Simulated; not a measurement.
# The band structure of In₂Se₂ bilayer

In₂Se₂ bilayer; a = 3.744 Å in the plane. The bands below were taken from an RPBE calculation by the program (a plane-wave cutoff of 420 eV and 12 × 12 × 1 k-points). Zero is the top of the valence band.

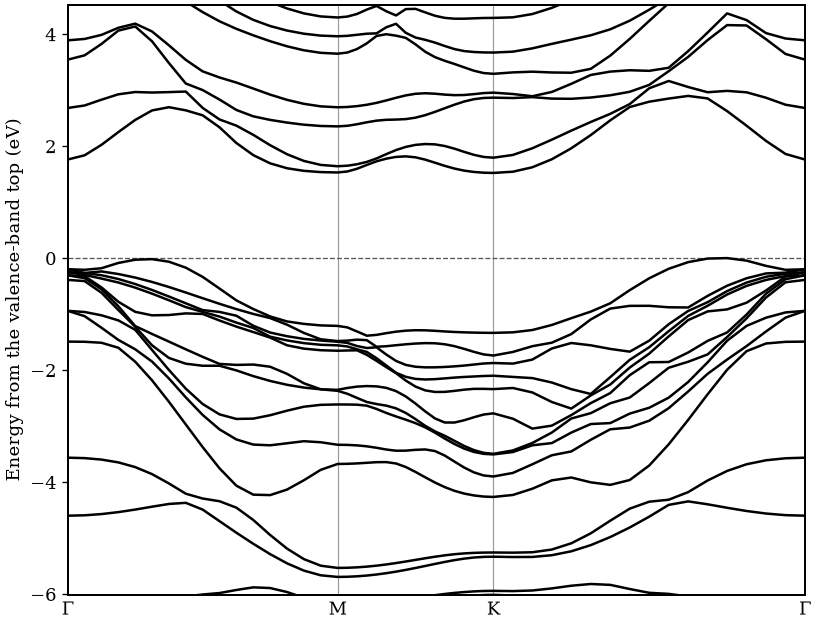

**Where on the path is the highest filled state?** Between Γ and K (about 25 % of the way from Γ).

**Where does the lowest empty state lie?** At K. Another minimum, at M, lies only 8 meV higher.

**Is the gap on this path direct, and how large is it?** Indirect, 1.52 eV; the smallest vertical gap is 1.96 eV.

Gaps from RPBE tend to fall short of measured ones, often by a third or more. Spin–orbit coupling is left out.

Run time: 27 s on 8 threads of Arm Neoverse V2, shared host (SCF, bands and DOS, RPBE-D3(BJ), InSe, 8 atoms, k-mesh 12×12×1, cutoff 420 eV).
